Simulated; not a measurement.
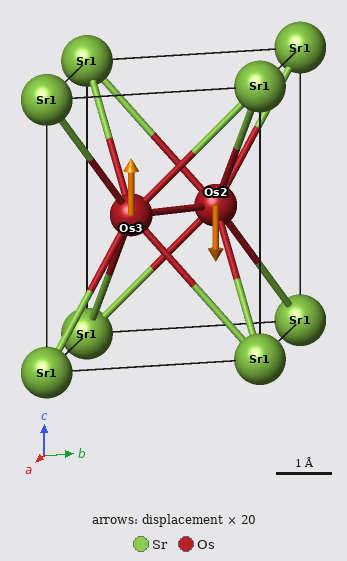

This is a relaxation of solid SrOs2 (a generated structure, set up in P-3m1). The starting structure is drawn; orange arrows show the displacements (the part carried along by the change of the cell is left out), magnified 20 times.

A ball-and-stick model of the cell of the calculation, seen slightly off an axis.

Method: DFT PBE, scalar-relativistic, plane waves, PAW.

The input:
```yaml
crystal:
  lattice:
    - [4.1347328063, 0.0, 0.0]
    - [-2.0673664031, 3.5807836481, 0.0]
    - [0.0, 0.0, 5.0527866755]
  atoms:
    - { symbol: Sr, position: [0.0, 0.0, 0.0] }
    - { symbol: Os, position: [0.3333333333, 0.6666666667, 0.4858151593] }
    - { symbol: Os, position: [0.6666666667, 0.3333333333, 0.5141848407] }
basis:
  ecutwfc: 420
kpoints:
  mp_grid: { grid: [12, 12, 10] }
hamiltonian:
  xc: pbe
scf:
  occupations: { method: gaussian, width: 0.1 }
output:
  forces: true
  stress: true
  eigenvalues: true
relax:
  adjacent_minimum: "off"
  f_tol: 0.01
  max_steps: 80
  cell: { stress_tol: 0.05 }
```

Command:
```bash
dft run input.yaml --threads 1 --pin off --max-ram 2048MiB --backend cpu --events-out ev --progress --plain --runs-dir out
```

> Atoms of which element are displaced furthest, and by how much?

Osmium: up to 0.053 Å, against 0.000 Å for strontium.

> What happened in the run?

The largest moves relative to the cell, 0.053 Å, are those of Os2 and Os3. Os3 goes along +c. Sr stays in place. The volume changes by −0.6 %, with a = b 4.135 → 4.120 Å (−0.4 %), c 5.053 → 5.057 Å (+0.1 %). Some distances before and after: Sr1–Os2 3.424 → 3.382 Å, Sr1–Os2 (another image) 3.528 → 3.563 Å. The space group stays P-3m1 (No. 164). Over 4 accepted moves (6 points after the start) the energy falls by 2.5 meV per atom. Largest force component: 0.11 eV/Å at the start, 0.0033 eV/Å at the end. Pressure: −0.01 GPa at the start and 0.02 GPa at the end. The line search rejected the trial step at point 2 of the run, counted from 0. At 1 point the geometry stayed and the basis and grid were re-selected for the new cell (energy shift of less than 0.05 meV per atom at most each time).

Cost: the PBE cell relaxation behind this (3 atoms in its input) needed 1.8 min on one thread of Arm Neoverse V1, with a peak memory of 0.52 GiB. The host was shared with other jobs. The program was a development build.
